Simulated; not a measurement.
Molecular dynamics of C₂H₆Cl₂Ga (part 2 of 3)

Continued. System: C₂H₆Cl₂Ga, multiplicity 2. Method: UKS PBE/def2-SVP. It belongs to a series of runs on one base structure; here: dynamics from the highest image of the converged band.

Geometry of the input (Å):
```
Ga 0.1044  0.1384  0.0438
H  0.3215  0.8522  1.6587
Cl 1.9101  -0.8581  -0.6779
C  -1.6405  -0.0242  -0.9087
H  -1.9849  -1.0482  -0.6466
H  -2.3411  0.6888  -0.4289
C  -1.5381  0.1783  -2.4216
H  -2.5226  0.0145  -2.9098
H  -1.2138  1.2062  -2.6837
H  -0.8183  -0.5243  -2.8882
Cl -0.1974  -0.3453  2.5931
```

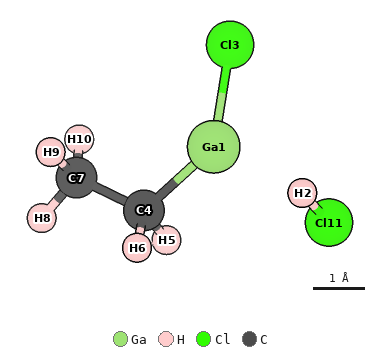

Fig. 1: The geometry at step 145 of the log (ball-and-stick view, seen at a tilt; atoms are numbered from 1 in the order of the input).

### The program's output, continued
```
md step    90: t =    45.00 fs  T =   135.6 K  F+E_penalty+E_count = -79558.25642681 eV  E_kin = 0.157704 eV  conserved = -79558.09872279 eV  (34 SCF iters)
md step    91: t =    45.50 fs  T =   128.9 K  F+E_penalty+E_count = -79558.24834823 eV  E_kin = 0.149899 eV  conserved = -79558.09844956 eV  (34 SCF iters)
md step    92: t =    46.00 fs  T =   124.6 K  F+E_penalty+E_count = -79558.24316150 eV  E_kin = 0.144907 eV  conserved = -79558.09825403 eV  (33 SCF iters)
md step    93: t =    46.50 fs  T =   125.2 K  F+E_penalty+E_count = -79558.24388586 eV  E_kin = 0.145708 eV  conserved = -79558.09817799 eV  (34 SCF iters)
md step    94: t =    47.00 fs  T =   132.0 K  F+E_penalty+E_count = -79558.25173291 eV  E_kin = 0.153519 eV  conserved = -79558.09821434 eV  (34 SCF iters)
md step    95: t =    47.50 fs  T =   144.3 K  F+E_penalty+E_count = -79558.26616629 eV  E_kin = 0.167837 eV  conserved = -79558.09832945 eV  (35 SCF iters)
md step    96: t =    48.00 fs  T =   160.7 K  F+E_penalty+E_count = -79558.28539511 eV  E_kin = 0.186910 eV  conserved = -79558.09848561 eV  (34 SCF iters)
md step    97: t =    48.50 fs  T =   179.1 K  F+E_penalty+E_count = -79558.30695582 eV  E_kin = 0.208301 eV  conserved = -79558.09865498 eV  (33 SCF iters)
md step    98: t =    49.00 fs  T =   197.2 K  F+E_penalty+E_count = -79558.32817712 eV  E_kin = 0.229358 eV  conserved = -79558.09881870 eV  (34 SCF iters)
md step    99: t =    49.50 fs  T =   212.8 K  F+E_penalty+E_count = -79558.34651681 eV  E_kin = 0.247558 eV  conserved = -79558.09895908 eV  (34 SCF iters)
md step   100: t =    50.00 fs  T =   224.2 K  F+E_penalty+E_count = -79558.35987899 eV  E_kin = 0.260829 eV  conserved = -79558.09905003 eV  (33 SCF iters)
md step   101: t =    50.50 fs  T =   230.4 K  F+E_penalty+E_count = -79558.36703870 eV  E_kin = 0.267983 eV  conserved = -79558.09905577 eV  (33 SCF iters)
md step   102: t =    51.00 fs  T =   231.4 K  F+E_penalty+E_count = -79558.36817800 eV  E_kin = 0.269234 eV  conserved = -79558.09894433 eV  (33 SCF iters)
md step   103: t =    51.50 fs  T =   229.2 K  F+E_penalty+E_count = -79558.36530781 eV  E_kin = 0.266589 eV  conserved = -79558.09871909 eV  (34 SCF iters)
md step   104: t =    52.00 fs  T =   226.6 K  F+E_penalty+E_count = -79558.36211810 eV  E_kin = 0.263669 eV  conserved = -79558.09844865 eV  (33 SCF iters)
md step   105: t =    52.50 fs  T =   227.4 K  F+E_penalty+E_count = -79558.36285109 eV  E_kin = 0.264590 eV  conserved = -79558.09826148 eV  (34 SCF iters)
md step   106: t =    53.00 fs  T =   233.9 K  F+E_penalty+E_count = -79558.37033801 eV  E_kin = 0.272057 eV  conserved = -79558.09828145 eV  (33 SCF iters)
md step   107: t =    53.50 fs  T =   245.5 K  F+E_penalty+E_count = -79558.38417507 eV  E_kin = 0.285637 eV  conserved = -79558.09853769 eV  (33 SCF iters)
md step   108: t =    54.00 fs  T =   259.1 K  F+E_penalty+E_count = -79558.40034617 eV  E_kin = 0.301423 eV  conserved = -79558.09892352 eV  (33 SCF iters)
md step   109: t =    54.50 fs  T =   269.6 K  F+E_penalty+E_count = -79558.41284175 eV  E_kin = 0.313586 eV  conserved = -79558.09925552 eV  (33 SCF iters)
md step   110: t =    55.00 fs  T =   272.5 K  F+E_penalty+E_count = -79558.41642254 eV  E_kin = 0.317039 eV  conserved = -79558.09938391 eV  (33 SCF iters)
md step   111: t =    55.50 fs  T =   266.2 K  F+E_penalty+E_count = -79558.40891025 eV  E_kin = 0.309640 eV  conserved = -79558.09927021 eV  (33 SCF iters)
md step   112: t =    56.00 fs  T =   251.7 K  F+E_penalty+E_count = -79558.39183413 eV  E_kin = 0.292847 eV  conserved = -79558.09898714 eV  (33 SCF iters)
md step   113: t =    56.50 fs  T =   232.7 K  F+E_penalty+E_count = -79558.36938673 eV  E_kin = 0.270725 eV  conserved = -79558.09866194 eV  (33 SCF iters)
md step   114: t =    57.00 fs  T =   213.3 K  F+E_penalty+E_count = -79558.34651903 eV  E_kin = 0.248113 eV  conserved = -79558.09840650 eV  (33 SCF iters)
md step   115: t =    57.50 fs  T =   196.8 K  F+E_penalty+E_count = -79558.32720840 eV  E_kin = 0.228932 eV  conserved = -79558.09827665 eV  (34 SCF iters)
md step   116: t =    58.00 fs  T =   185.0 K  F+E_penalty+E_count = -79558.31354312 eV  E_kin = 0.215273 eV  conserved = -79558.09826988 eV  (34 SCF iters)
md step   117: t =    58.50 fs  T =   178.2 K  F+E_penalty+E_count = -79558.30569368 eV  E_kin = 0.207345 eV  conserved = -79558.09834915 eV  (33 SCF iters)
md step   118: t =    59.00 fs  T =   175.3 K  F+E_penalty+E_count = -79558.30243741 eV  E_kin = 0.203966 eV  conserved = -79558.09847184 eV  (33 SCF iters)
md step   119: t =    59.50 fs  T =   174.7 K  F+E_penalty+E_count = -79558.30181671 eV  E_kin = 0.203211 eV  conserved = -79558.09860547 eV  (34 SCF iters)
md step   120: t =    60.00 fs  T =   174.4 K  F+E_penalty+E_count = -79558.30167268 eV  E_kin = 0.202942 eV  conserved = -79558.09873040 eV  (33 SCF iters)
md step   121: t =    60.50 fs  T =   172.9 K  F+E_penalty+E_count = -79558.30000713 eV  E_kin = 0.201177 eV  conserved = -79558.09883057 eV  (33 SCF iters)
md step   122: t =    61.00 fs  T =   168.8 K  F+E_penalty+E_count = -79558.29528384 eV  E_kin = 0.196399 eV  conserved = -79558.09888444 eV  (35 SCF iters)
md step   123: t =    61.50 fs  T =   161.5 K  F+E_penalty+E_count = -79558.28679794 eV  E_kin = 0.187938 eV  conserved = -79558.09886044 eV  (34 SCF iters)
md step   124: t =    62.00 fs  T =   151.6 K  F+E_penalty+E_count = -79558.27514388 eV  E_kin = 0.176412 eV  conserved = -79558.09873193 eV  (35 SCF iters)
md step   125: t =    62.50 fs  T =   141.0 K  F+E_penalty+E_count = -79558.26257332 eV  E_kin = 0.164070 eV  conserved = -79558.09850360 eV  (35 SCF iters)
md step   126: t =    63.00 fs  T =   132.9 K  F+E_penalty+E_count = -79558.25283478 eV  E_kin = 0.154595 eV  conserved = -79558.09823969 eV  (34 SCF iters)
md step   127: t =    63.50 fs  T =   130.7 K  F+E_penalty+E_count = -79558.25011700 eV  E_kin = 0.152058 eV  conserved = -79558.09805936 eV  (35 SCF iters)
md step   128: t =    64.00 fs  T =   136.8 K  F+E_penalty+E_count = -79558.25722184 eV  E_kin = 0.159144 eV  conserved = -79558.09807775 eV  (34 SCF iters)
md step   129: t =    64.50 fs  T =   150.9 K  F+E_penalty+E_count = -79558.27386077 eV  E_kin = 0.175539 eV  conserved = -79558.09832188 eV  (34 SCF iters)
md step   130: t =    65.00 fs  T =   169.9 K  F+E_penalty+E_count = -79558.29629190 eV  E_kin = 0.197599 eV  conserved = -79558.09869274 eV  (33 SCF iters)
md step   131: t =    65.50 fs  T =   188.9 K  F+E_penalty+E_count = -79558.31882147 eV  E_kin = 0.219804 eV  conserved = -79558.09901727 eV  (33 SCF iters)
md step   132: t =    66.00 fs  T =   203.9 K  F+E_penalty+E_count = -79558.33640098 eV  E_kin = 0.237248 eV  conserved = -79558.09915343 eV  (33 SCF iters)
md step   133: t =    66.50 fs  T =   212.9 K  F+E_penalty+E_count = -79558.34678950 eV  E_kin = 0.247724 eV  conserved = -79558.09906523 eV  (33 SCF iters)
md step   134: t =    67.00 fs  T =   216.9 K  F+E_penalty+E_count = -79558.35114606 eV  E_kin = 0.252320 eV  conserved = -79558.09882617 eV  (34 SCF iters)
md step   135: t =    67.50 fs  T =   218.7 K  F+E_penalty+E_count = -79558.35297794 eV  E_kin = 0.254416 eV  conserved = -79558.09856145 eV  (33 SCF iters)
md step   136: t =    68.00 fs  T =   221.7 K  F+E_penalty+E_count = -79558.35626818 eV  E_kin = 0.257889 eV  conserved = -79558.09837895 eV  (33 SCF iters)
md step   137: t =    68.50 fs  T =   228.2 K  F+E_penalty+E_count = -79558.36382088 eV  E_kin = 0.265494 eV  conserved = -79558.09832645 eV  (33 SCF iters)
md step   138: t =    69.00 fs  T =   239.0 K  F+E_penalty+E_count = -79558.37647975 eV  E_kin = 0.278088 eV  conserved = -79558.09839136 eV  (33 SCF iters)
md step   139: t =    69.50 fs  T =   253.3 K  F+E_penalty+E_count = -79558.39325896 eV  E_kin = 0.294730 eV  conserved = -79558.09852922 eV  (33 SCF iters)
md step   140: t =    70.00 fs  T =   269.3 K  F+E_penalty+E_count = -79558.41199543 eV  E_kin = 0.313302 eV  conserved = -79558.09869301 eV  (33 SCF iters)
md step   141: t =    70.50 fs  T =   284.7 K  F+E_penalty+E_count = -79558.43007414 eV  E_kin = 0.331224 eV  conserved = -79558.09885019 eV  (33 SCF iters)
md step   142: t =    71.00 fs  T =   297.4 K  F+E_penalty+E_count = -79558.44496530 eV  E_kin = 0.345983 eV  conserved = -79558.09898280 eV  (33 SCF iters)
md step   143: t =    71.50 fs  T =   305.6 K  F+E_penalty+E_count = -79558.45455287 eV  E_kin = 0.355476 eV  conserved = -79558.09907724 eV  (33 SCF iters)
md step   144: t =    72.00 fs  T =   308.0 K  F+E_penalty+E_count = -79558.45737926 eV  E_kin = 0.358263 eV  conserved = -79558.09911643 eV  (34 SCF iters)
md step   145: t =    72.50 fs  T =   304.2 K  F+E_penalty+E_count = -79558.45293127 eV  E_kin = 0.353854 eV  conserved = -79558.09907766 eV  (33 SCF iters)
md step   146: t =    73.00 fs  T =   294.9 K  F+E_penalty+E_count = -79558.44198373 eV  E_kin = 0.343041 eV  conserved = -79558.09894246 eV  (34 SCF iters)
md step   147: t =    73.50 fs  T =   282.0 K  F+E_penalty+E_count = -79558.42682775 eV  E_kin = 0.328107 eV  conserved = -79558.09872078 eV  (34 SCF iters)
md step   148: t =    74.00 fs  T =   268.7 K  F+E_penalty+E_count = -79558.41103745 eV  E_kin = 0.312564 eV  conserved = -79558.09847372 eV  (35 SCF iters)
md step   149: t =    74.50 fs  T =   258.0 K  F+E_penalty+E_count = -79558.39848249 eV  E_kin = 0.300176 eV  conserved = -79558.09830603 eV  (34 SCF iters)
md step   150: t =    75.00 fs  T =   252.2 K  F+E_penalty+E_count = -79558.39172778 eV  E_kin = 0.293412 eV  conserved = -79558.09831610 eV  (34 SCF iters)
md step   151: t =    75.50 fs  T =   251.1 K  F+E_penalty+E_count = -79558.39058742 eV  E_kin = 0.292063 eV  conserved = -79558.09852429 eV  (34 SCF iters)
md step   152: t =    76.00 fs  T =   251.9 K  F+E_penalty+E_count = -79558.39187164 eV  E_kin = 0.293033 eV  conserved = -79558.09883821 eV  (33 SCF iters)
md step   153: t =    76.50 fs  T =   250.7 K  F+E_penalty+E_count = -79558.39079885 eV  E_kin = 0.291703 eV  conserved = -79558.09909589 eV  (33 SCF iters)
md step   154: t =    77.00 fs  T =   244.4 K  F+E_penalty+E_count = -79558.38343030 eV  E_kin = 0.284271 eV  conserved = -79558.09915974 eV  (33 SCF iters)
md step   155: t =    77.50 fs  T =   231.9 K  F+E_penalty+E_count = -79558.36874531 eV  E_kin = 0.269752 eV  conserved = -79558.09899379 eV  (33 SCF iters)
md step   156: t =    78.00 fs  T =   215.3 K  F+E_penalty+E_count = -79558.34920215 eV  E_kin = 0.250525 eV  conserved = -79558.09867728 eV  (33 SCF iters)
md step   157: t =    78.50 fs  T =   198.8 K  F+E_penalty+E_count = -79558.32957380 eV  E_kin = 0.231222 eV  conserved = -79558.09835191 eV  (33 SCF iters)
md step   158: t =    79.00 fs  T =   186.3 K  F+E_penalty+E_count = -79558.31482177 eV  E_kin = 0.216679 eV  conserved = -79558.09814299 eV  (33 SCF iters)
md step   159: t =    79.50 fs  T =   180.6 K  F+E_penalty+E_count = -79558.30817928 eV  E_kin = 0.210077 eV  conserved = -79558.09810275 eV  (34 SCF iters)
md step   160: t =    80.00 fs  T =   182.3 K  F+E_penalty+E_count = -79558.31030369 eV  E_kin = 0.212098 eV  conserved = -79558.09820577 eV  (34 SCF iters)
md step   161: t =    80.50 fs  T =   190.2 K  F+E_penalty+E_count = -79558.31961279 eV  E_kin = 0.221230 eV  conserved = -79558.09838279 eV  (34 SCF iters)
md step   162: t =    81.00 fs  T =   201.8 K  F+E_penalty+E_count = -79558.33331029 eV  E_kin = 0.234745 eV  conserved = -79558.09856505 eV  (34 SCF iters)
md step   163: t =    81.50 fs  T =   214.7 K  F+E_penalty+E_count = -79558.34845100 eV  E_kin = 0.249741 eV  conserved = -79558.09870970 eV  (33 SCF iters)
md step   164: t =    82.00 fs  T =   226.8 K  F+E_penalty+E_count = -79558.36264857 eV  E_kin = 0.263847 eV  conserved = -79558.09880130 eV  (33 SCF iters)
md step   165: t =    82.50 fs  T =   236.8 K  F+E_penalty+E_count = -79558.37437148 eV  E_kin = 0.275531 eV  conserved = -79558.09884022 eV  (33 SCF iters)
md step   166: t =    83.00 fs  T =   244.3 K  F+E_penalty+E_count = -79558.38298029 eV  E_kin = 0.284151 eV  conserved = -79558.09882924 eV  (33 SCF iters)
md step   167: t =    83.50 fs  T =   249.2 K  F+E_penalty+E_count = -79558.38869436 eV  E_kin = 0.289926 eV  conserved = -79558.09876818 eV  (33 SCF iters)
md step   168: t =    84.00 fs  T =   252.6 K  F+E_penalty+E_count = -79558.39257590 eV  E_kin = 0.293918 eV  conserved = -79558.09865817 eV  (34 SCF iters)
md step   169: t =    84.50 fs  T =   256.1 K  F+E_penalty+E_count = -79558.39646349 eV  E_kin = 0.297948 eV  conserved = -79558.09851584 eV  (34 SCF iters)
md step   170: t =    85.00 fs  T =   261.5 K  F+E_penalty+E_count = -79558.40265333 eV  E_kin = 0.304266 eV  conserved = -79558.09838729 eV  (34 SCF iters)
md step   171: t =    85.50 fs  T =   270.6 K  F+E_penalty+E_count = -79558.41315229 eV  E_kin = 0.314810 eV  conserved = -79558.09834230 eV  (34 SCF iters)
md step   172: t =    86.00 fs  T =   283.8 K  F+E_penalty+E_count = -79558.42861480 eV  E_kin = 0.330175 eV  conserved = -79558.09843983 eV  (33 SCF iters)
md step   173: t =    86.50 fs  T =   299.8 K  F+E_penalty+E_count = -79558.44749131 eV  E_kin = 0.348812 eV  conserved = -79558.09867901 eV  (33 SCF iters)
md step   174: t =    87.00 fs  T =   315.6 K  F+E_penalty+E_count = -79558.46608892 eV  E_kin = 0.367112 eV  conserved = -79558.09897732 eV  (33 SCF iters)
md step   175: t =    87.50 fs  T =   327.2 K  F+E_penalty+E_count = -79558.47983849 eV  E_kin = 0.380635 eV  conserved = -79558.09920377 eV  (33 SCF iters)
md step   176: t =    88.00 fs  T =   331.8 K  F+E_penalty+E_count = -79558.48526114 eV  E_kin = 0.386009 eV  conserved = -79558.09925192 eV  (33 SCF iters)
md step   177: t =    88.50 fs  T =   328.8 K  F+E_penalty+E_count = -79558.48156019 eV  E_kin = 0.382457 eV  conserved = -79558.09910298 eV  (33 SCF iters)
md step   178: t =    89.00 fs  T =   319.8 K  F+E_penalty+E_count = -79558.47091885 eV  E_kin = 0.372086 eV  conserved = -79558.09883317 eV  (32 SCF iters)
md step   179: t =    89.50 fs  T =   308.4 K  F+E_penalty+E_count = -79558.45737471 eV  E_kin = 0.358808 eV  conserved = -79558.09856672 eV  (33 SCF iters)
md step   180: t =    90.00 fs  T =   297.9 K  F+E_penalty+E_count = -79558.44497269 eV  E_kin = 0.346569 eV  conserved = -79558.09840345 eV  (33 SCF iters)
md step   181: t =    90.50 fs  T =   290.4 K  F+E_penalty+E_count = -79558.43624270 eV  E_kin = 0.337868 eV  conserved = -79558.09837501 eV  (33 SCF iters)
md step   182: t =    91.00 fs  T =   286.4 K  F+E_penalty+E_count = -79558.43167696 eV  E_kin = 0.333229 eV  conserved = -79558.09844822 eV  (33 SCF iters)
md step   183: t =    91.50 fs  T =   285.1 K  F+E_penalty+E_count = -79558.43017960 eV  E_kin = 0.331616 eV  conserved = -79558.09856370 eV  (33 SCF iters)
md step   184: t =    92.00 fs  T =   284.8 K  F+E_penalty+E_count = -79558.42995233 eV  E_kin = 0.331281 eV  conserved = -79558.09867132 eV  (33 SCF iters)
md step   185: t =    92.50 fs  T =   284.1 K  F+E_penalty+E_count = -79558.42927074 eV  E_kin = 0.330524 eV  conserved = -79558.09874717 eV  (34 SCF iters)
md step   186: t =    93.00 fs  T =   282.0 K  F+E_penalty+E_count = -79558.42689364 eV  E_kin = 0.328106 eV  conserved = -79558.09878789 eV  (33 SCF iters)
md step   187: t =    93.50 fs  T =   278.0 K  F+E_penalty+E_count = -79558.42215606 eV  E_kin = 0.323357 eV  conserved = -79558.09879857 eV  (33 SCF iters)
md step   188: t =    94.00 fs  T =   271.8 K  F+E_penalty+E_count = -79558.41492390 eV  E_kin = 0.316143 eV  conserved = -79558.09878103 eV  (33 SCF iters)
md step   189: t =    94.50 fs  T =   263.8 K  F+E_penalty+E_count = -79558.40557627 eV  E_kin = 0.306846 eV  conserved = -79558.09872977 eV  (33 SCF iters)
md step   190: t =    95.00 fs  T =   254.8 K  F+E_penalty+E_count = -79558.39507380 eV  E_kin = 0.296436 eV  conserved = -79558.09863750 eV  (33 SCF iters)
md step   191: t =    95.50 fs  T =   246.3 K  F+E_penalty+E_count = -79558.38502890 eV  E_kin = 0.286519 eV  conserved = -79558.09850947 eV  (34 SCF iters)
md step   192: t =    96.00 fs  T =   240.0 K  F+E_penalty+E_count = -79558.37756725 eV  E_kin = 0.279188 eV  conserved = -79558.09837880 eV  (35 SCF iters)
md step   193: t =    96.50 fs  T =   237.6 K  F+E_penalty+E_count = -79558.37477149 eV  E_kin = 0.276463 eV  conserved = -79558.09830855 eV  (34 SCF iters)
md step   194: t =    97.00 fs  T =   240.1 K  F+E_penalty+E_count = -79558.37772380 eV  E_kin = 0.279362 eV  conserved = -79558.09836146 eV  (34 SCF iters)
md step   195: t =    97.50 fs  T =   246.7 K  F+E_penalty+E_count = -79558.38559185 eV  E_kin = 0.287039 eV  conserved = -79558.09855281 eV  (33 SCF iters)
md step   196: t =    98.00 fs  T =   255.0 K  F+E_penalty+E_count = -79558.39545728 eV  E_kin = 0.296640 eV  conserved = -79558.09881777 eV  (33 SCF iters)
md step   197: t =    98.50 fs  T =   261.6 K  F+E_penalty+E_count = -79558.40333070 eV  E_kin = 0.304299 eV  conserved = -79558.09903189 eV  (33 SCF iters)
md step   198: t =    99.00 fs  T =   263.8 K  F+E_penalty+E_count = -79558.40602528 eV  E_kin = 0.306944 eV  conserved = -79558.09908110 eV  (33 SCF iters)
md step   199: t =    99.50 fs  T =   261.2 K  F+E_penalty+E_count = -79558.40285143 eV  E_kin = 0.303918 eV  conserved = -79558.09893380 eV  (33 SCF iters)
these checks for a lower state are left out or cut short: starts, cluster_reference, orbital_swaps, neighbouring_geometries, increment
1409 factors; their error is unknown
mean field -79558.39606962 eV, -2923.7171289407 hartree, gradient 1.7e-5 eV, S^2 0.752375; 0 other end points of the search recorded, 0 dependent functions left out
the calculation of the forces begins
reference -79558.39610990 eV, -2923.7171304212 hartree; 42, 41 occupied and 84, 85 virtual orbitals, 1409 factors
1409 factors; their error is unknown
mean field evaluation 1632: about -79558.4665 eV, gradient 2.3e-1 eV
mean field -79558.39606962 eV, -2923.7171289407 hartree, gradient 1.9e-5 eV, S^2 0.752375; 1 other end points of the search recorded, 0 dependent functions left out
the calculation of the forces begins
reference -79558.39610990 eV, -2923.7171304212 hartree; 42, 41 occupied and 84, 85 virtual orbitals, 1409 factors
md step   200: t =   100.00 fs  T =   255.6 K  F+E_penalty+E_count = -79558.39606962 eV  E_kin = 0.297405 eV  conserved = -79558.09866447 eV  (32 SCF iters)
```

Run time: the PBE/def2-SVP dynamics run behind this (11 atoms in its input) took 7.1 min on 4 threads of Arm Neoverse V2, with a peak memory of 0.22 GiB. Command: `dft run input.yaml --threads 4 --pin off --max-ram 5120MiB --backend cpu --events-out ev --progress --plain --runs-dir out`. The host was shared, and the program was a development build.
